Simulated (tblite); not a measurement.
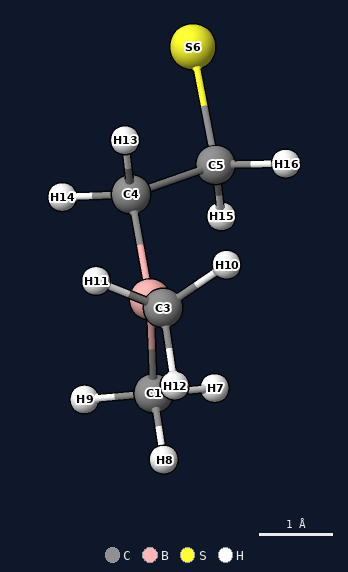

This is the input geometry for a relaxation of C4H10BS (multiplicity 2). The picture is a ball-and-stick view, seen from a free direction.

These are results of GFN2-xTB geometry optimisation, gas phase in tblite, not measurements.

```xyz
16

C    -1.1316   -1.3799   -0.2955
B    -0.5729    0.1082   -0.1570
C    -1.5124    1.2935    0.3075
C     0.9597    0.4176   -0.5151
C     1.9140   -0.3030    0.4592
S     3.5960    0.1103    0.0507
H    -0.6066   -2.0520    0.3990
H    -2.2181   -1.3976   -0.0557
H    -0.9831   -1.7318   -1.3347
H    -1.1223    1.7585    1.2329
H    -1.5653    2.0590   -0.5014
H    -2.5516    0.9228    0.5053
H     1.1260    1.5082   -0.4396
H     1.1580    0.0773   -1.5516
H     1.7927   -1.3941    0.3732
H     1.7099    0.0117    1.5114
```

Question: What does the optimiser find from here?

Answer: After 187 geometry steps the energy has fallen by 0.212 eV. The largest move after the best rigid fit is that of H12, 1.32 Å. By element the largest moves are H 1.32 Å, C 0.56 Å, S 0.28 Å, B 0.17 Å. Among the contacts that change: C3–H12 1.121 → 1.089 Å, C1–H8 1.113 → 1.087 Å, C5–S6 1.780 → 1.803 Å, C1–B2 1.596 → 1.575 Å. Bond angles that change, for instance: B2–C4–C5 111.1° → 116.6°, B2–C3–H11 109.2° → 114.5°, H13–C4–H14 109.9° → 104.8°. Among other motions, groups turn about B2–C4 by about 60°, B2–C3 by about 50°. Cost: 0.79 s on 1 thread of AMD EPYC 9R45 96-Core Processor (shared host).

The structure at the end:

```xyz
16

C    -1.0366   -1.3036    0.2505
B    -0.5849    0.1828   -0.0056
C    -1.6563    1.3321   -0.1200
C     0.9446    0.5668   -0.1609
C     1.9543   -0.5626    0.0149
S     3.6491    0.0108   -0.2092
H    -0.5101   -1.7471    1.0941
H    -2.1031   -1.4148    0.4294
H    -0.7870   -1.9250   -0.6098
H    -2.1332    1.4842    0.8486
H    -1.2556    2.2916   -0.4370
H    -2.4606    1.0618   -0.8024
H     1.1900    1.3661    0.5457
H     1.0930    1.0118   -1.1505
H     1.7905   -1.3555   -0.7163
H     1.8982   -0.9906    1.0170
```

After the run, drawn alike:

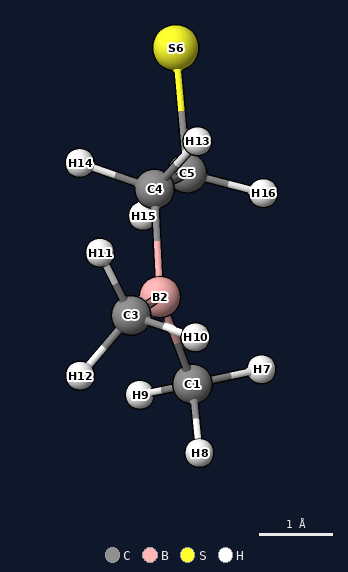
